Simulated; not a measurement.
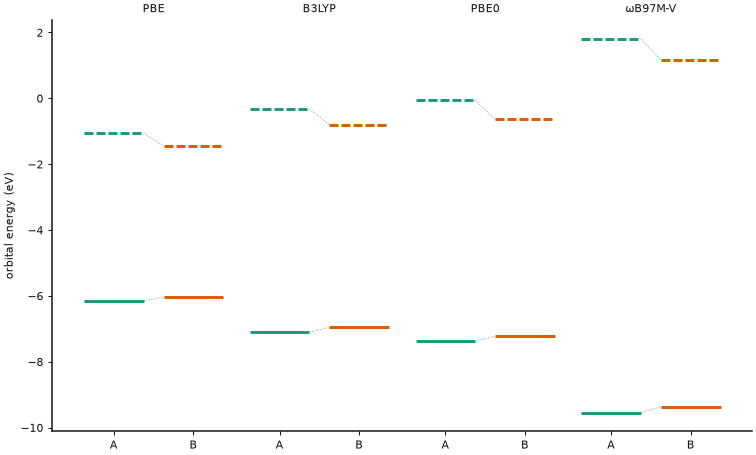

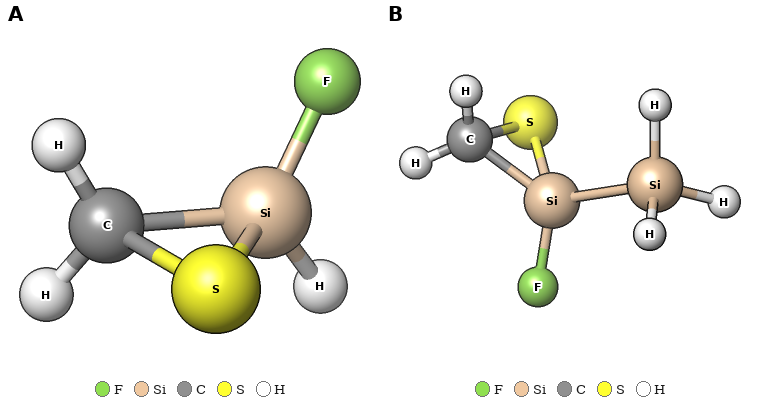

One change: A, CH₃FSSi (SMILES F[Si@@H]1CS1), becomes B, CH₅FSSi₂ (SMILES F[Si@]1([SiH3])CS1). H on Si is replaced by SiH₃. HOMO (solid) and LUMO (dashed) computed in def2-TZVPP at PBE0-D4/def2-TZVP geometries, both minima by their frequencies, gas phase. Empty levels above zero depend strongly on the basis.

Q: What does the change do to HOMO and LUMO?

A: PBE: the HOMO rises by 0.12 eV, the LUMO falls by 0.39 eV, and the separation goes from 5.09 to 4.59 eV. B3LYP: the HOMO rises by 0.15 eV, the LUMO falls by 0.48 eV, and the separation goes from 6.78 to 6.16 eV. PBE0: the HOMO rises by 0.15 eV, the LUMO falls by 0.57 eV, and the separation goes from 7.30 to 6.58 eV. ωB97M-V: the HOMO rises by 0.18 eV, the LUMO falls by 0.63 eV, and the separation goes from 11.34 to 10.53 eV.

Q: Do the functionals agree on the effect?

A: They agree on the direction for both levels; the HOMO shift lies between 0.12 and 0.18 eV and the LUMO shift between −0.63 and −0.39 eV, while the separations themselves differ by up to 6.3 eV between functionals.
